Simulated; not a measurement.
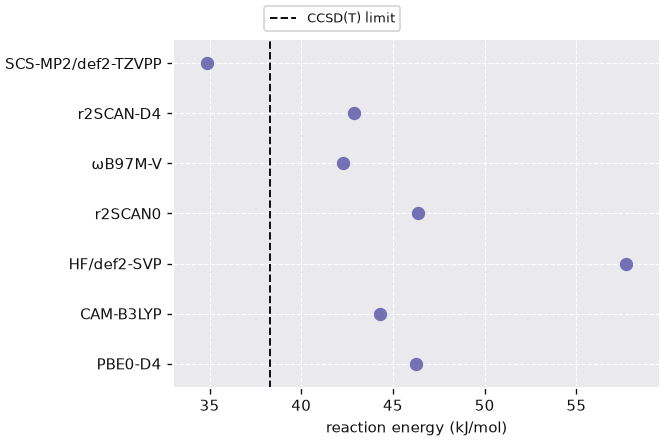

Electronic reaction energy of Ge₂H₅F ([F][GeH2][GeH3]) + CH₄BFGe (F[B]1[CH2][GeH2]1) → Ge₂H₄F₂ ([F][GeH]([F])[GeH3]) + CH₅BGe ([BH]1[CH2][GeH2]1) (SMILES in brackets) at several levels (functionals in def2-TZVPP unless a basis is named), isolated molecules at PBE0-D4 triple-zeta geometries, minima by their frequencies, no zero-point or thermal terms. The line is frozen-core CCSD(T) at the basis limit (MP2 extrapolated from triple and quadruple zeta, plus CCSD(T) less MP2 in a smaller set). No dispersion term is added to r2SCAN0 and CAM-B3LYP. The distance of SCS-MP2/def2-TZVPP and HF/def2-SVP to the limit includes basis error.

Which level comes closest to the line (CCSD(T) limit), and which misses most?

Answer. Closest SCS-MP2/def2-TZVPP (34.9 kJ/mol), against 38.3 kJ/mol; farthest HF/def2-SVP (57.7 kJ/mol).

Give the values.

Answer.
```
             level  kJ/mol  less CCSD(T) limit
SCS-MP2/def2-TZVPP    34.9                −3.4
         r2SCAN-D4    42.9                 4.6
           ωB97M-V    42.3                 4.0
           r2SCAN0    46.4                 8.1
       HF/def2-SVP    57.7                19.5
         CAM-B3LYP    44.3                 6.1
           PBE0-D4    46.3                 8.0
     CCSD(T) limit    38.3                 0.0
```

Caveats: no scalar relativity up to krypton; outer-core shells are correlated without core-valence functions, which makes the correlated values less sure.
